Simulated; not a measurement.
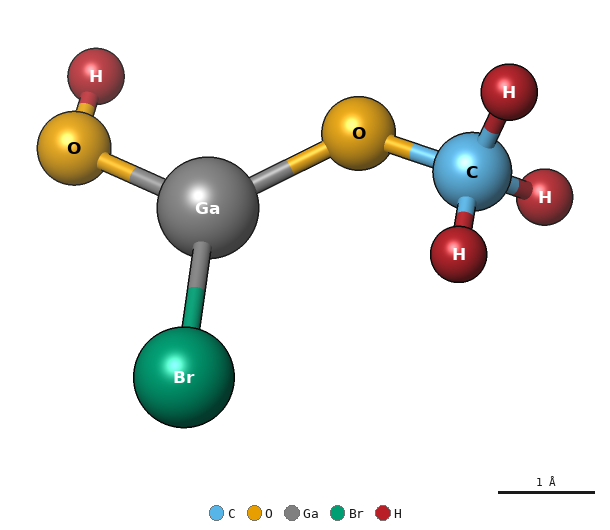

The structure as it stands in the input.

Input:

```yaml
crystal:
  periodic: [false, false, false]
  atoms:
    - {symbol: C, position_ang: [1.320895, 0.733509, 0.509657]}
    - {symbol: O, position_ang: [0.471704, -0.386616, 0.405319]}
    - {symbol: Ga, position_ang: [-1.060848, -0.400231, -0.473870]}
    - {symbol: O, position_ang: [-2.012807, -1.889243, -0.512143]}
    - {symbol: Br, position_ang: [-1.817007, 1.446965, -1.543886]}
    - {symbol: H, position_ang: [1.460460, 0.988191, 1.564811]}
    - {symbol: H, position_ang: [2.298687, 0.492012, 0.081415]}
    - {symbol: H, position_ang: [0.930927, 1.618074, -0.006650]}
    - {symbol: H, position_ang: [-1.592002, -2.602671, -0.024654]}
basis:
  gaussian: {orbitals: "6-31G*"}
hamiltonian: {xc: {name: revPBE}}
md: {timestep: 0.5 fs, n_steps: 20, ensemble: nvt_langevin, temperature: 300, initial_velocities: maxwell_boltzmann, friction: 0.01, seed: 140}
```

Command:

```sh
dft run in.yaml --threads 2 --pin off --events-out ev --progress --plain --max-ram 32768MiB --backend cpu
```

Result (its end):

```
mean field -127595.85600333 eV, -4689.0612205448 hartree, gradient 2.0e-5 eV, S^2 0.000000; 1 other end points of the search recorded, 0 dependent functions left out
the calculation of the forces begins
reference -127595.85606096 eV, -4689.0612226626 hartree; 46, 46 occupied and 77, 77 virtual orbitals, 1363 factors
md step    20: t =    10.00 fs  T =   264.8 K  F+E_penalty+E_count = -127595.85600333 eV  E_kin = 0.308110 eV  (30 SCF iters)
Total energy: -127595.85606096 eV, -4689.0612226626 hartree
Atom 0 at     1.347658     0.720304     0.522884 Å, force     1.253129    -0.731651    -0.027906 eV/Å
Atom 1 at     0.479248    -0.371455     0.369668 Å, force     0.367847    -1.023526     0.396312 eV/Å
Atom 2 at    -1.052763    -0.387101    -0.496374 Å, force    -0.308051    -0.300867    -0.087148 eV/Å
Atom 3 at    -2.022822    -1.890394    -0.541904 Å, force     0.150519    -0.492073     0.283259 eV/Å
Atom 4 at    -1.825544     1.434154    -1.517351 Å, force    -0.465800     1.047144    -0.612915 eV/Å
Atom 5 at     1.382688     0.989314     1.566343 Å, force     0.208203     0.201235     0.995016 eV/Å
Atom 6 at     2.385853     0.434208     0.188539 Å, force    -0.557879     0.164997     0.151085 eV/Å
Atom 7 at     1.035574     1.588416    -0.005623 Å, force    -0.373616     1.222444    -0.940309 eV/Å
Atom 8 at    -1.499856    -2.516437     0.013907 Å, force    -0.274353    -0.087703    -0.157396 eV/Å
Dipole moment:     0.371268    -0.001104     0.233395 e Å
```

Self-consistency was reached.

Cost: the run behind this (9 atoms in its input) needed 89 s of wall time on 2 threads (processor not recorded). The program was a development build.
